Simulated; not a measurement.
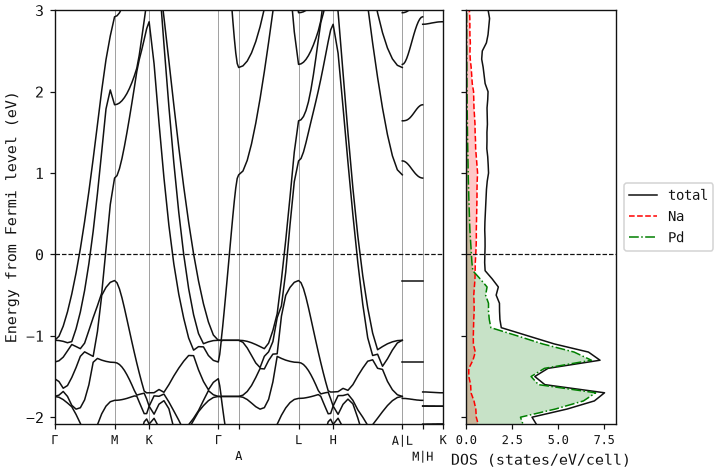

Band structure and density of states. Energies are counted from the Fermi level. The partial curves are projected on Löwdin-orthogonalised atomic shells; they sum to less than the total at higher energies, where shells without a projector contribute.

System: Na$_{2}$Pd, space group P-3m1, 3 atoms in the cell.

DFT PBE, scalar-relativistic, plane waves, PAW, no spin polarisation, 18×18×6 k mesh, 420 eV cutoff, Gaussian smearing of 0.1 eV.

Question: Does this material conduct, going by its bands?

Answer: A metal: 3 bands cross the Fermi level along this path.

Question: What is the density of states at the Fermi level?

Answer: The density of states at the Fermi level is about 1 per eV and cell (mean within 0.25 eV), or 0.34 per atom.

Question: Which levels at K lie nearest to the Fermi level?

Answer: At K the nearest levels lie 1.70 eV below and 2.86 eV above the Fermi level.

The structure is an invented one, so it need not be a known or stable phase.

Run time: the PBE single point behind this (3 atoms in its input) took 58 s on one thread of Arm Neoverse V1, with a peak memory of 0.62 GiB. Launch command: `dft run input.yaml --threads 1 --pin off --max-ram 2048MiB --backend cpu --events-out ev --progress --plain --runs-dir out`. The host was shared, and the program was a development build.
